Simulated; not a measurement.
# BH₆NSSi (SMILES [SiH3]NBS): what the fields show

```xyz
10

Si   -1.5088    0.1585   -0.7695
N     0.0923   -0.4176   -0.4019
B     0.9206    0.0492    0.6322
S     2.5684   -0.6662    0.8727
H    -2.4957   -0.9501   -0.6794
H    -1.8362    1.2175    0.2117
H    -1.5647    0.7032   -2.1520
H     0.4548   -1.1558   -0.9912
H     0.5414    0.9193    1.3565
H     2.9112    0.0907    1.9239
```

Geometry: PBE0-D4/def2-TZVP.

Method: RKS PBE0-D4/def2-TZVPP.

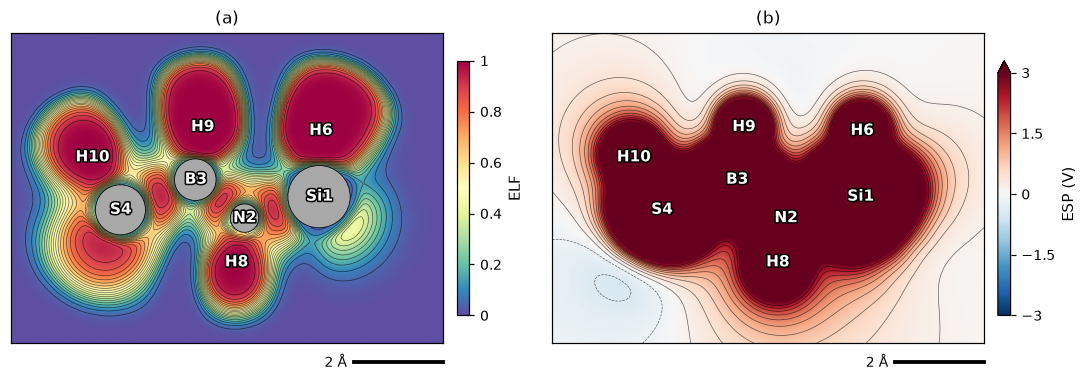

Figure 1. (a) electron localisation function; (b) electrostatic potential on the plane of atoms B3, S4 and H10. Grey discs cover the atomic cores in the ELF map.

Describe what can be read from this map.

Answer.
- The section cuts through Si, N, B, S and H sites.
- B–N (1.40 Å): the ELF peaks at about 0.90 between the atoms: a polar covalent bond.
- Si–N (1.74 Å): the ELF peaks at about 0.90 between the atoms; a polar covalent bond.
- B–S (1.81 Å): the ELF peaks at about 0.95 between the atoms; a covalent bond.
- N–H (1.01 Å): the ELF climbs to about 1 towards the hydrogen, as it does in any bond to H: a covalent bond by its length.
- B–H (1.19 Å): the ELF climbs to about 1 towards the hydrogen: an ordinary covalent bond to hydrogen.
- The ELF also peaks beside S4, away from the bonds: lone-pair regions.
- In this plane, outside the dense part of the molecule, the potential is most negative (−0.5 V) near S4.

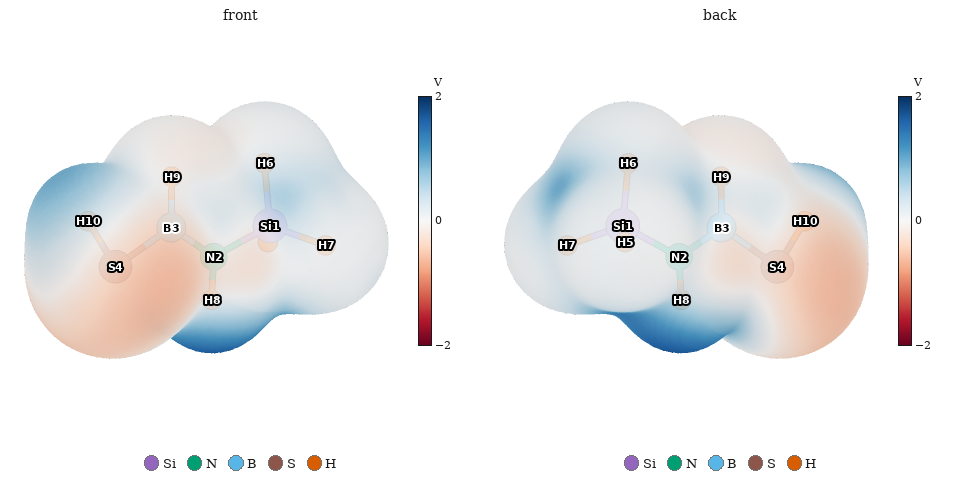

Figure 2. The molecular electrostatic potential painted on the density surface at 0.001 e/bohr³, seen from the front and from behind; red is negative and blue positive.

Describe the electrostatic potential map.

Answer. The most negative region (about −0.7 V) lies over S4, the most positive (about +1.6 V) over H8.

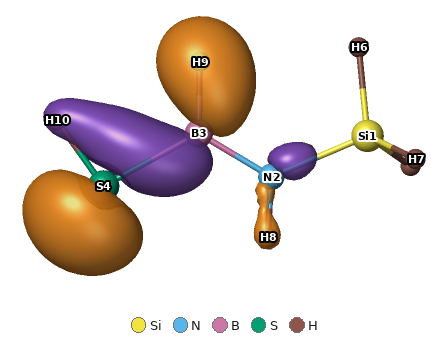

Figure 3. The HOMO−1 at ±0.15 Å⁻³ᐟ² (orange and purple are the two phases), seen across its widest extent.

What is the character of this orbital?

Answer. Its weight (Hirshfeld) is mainly on S4 (about 50 %), B3 (about 20 %) and H9 (about 15 %). Its energy is −8.77 eV.

The PBE0-D4/def2-TZVPP single point behind this (10 atoms in its input) took 4.3 s of wall time on 2 threads of Arm Neoverse V1. The command was `dft run in.yaml --threads 2 --pin off --events-out ev --progress --plain --max-ram 4352MiB`. The host was shared, so the time is rough. The program was a development build.
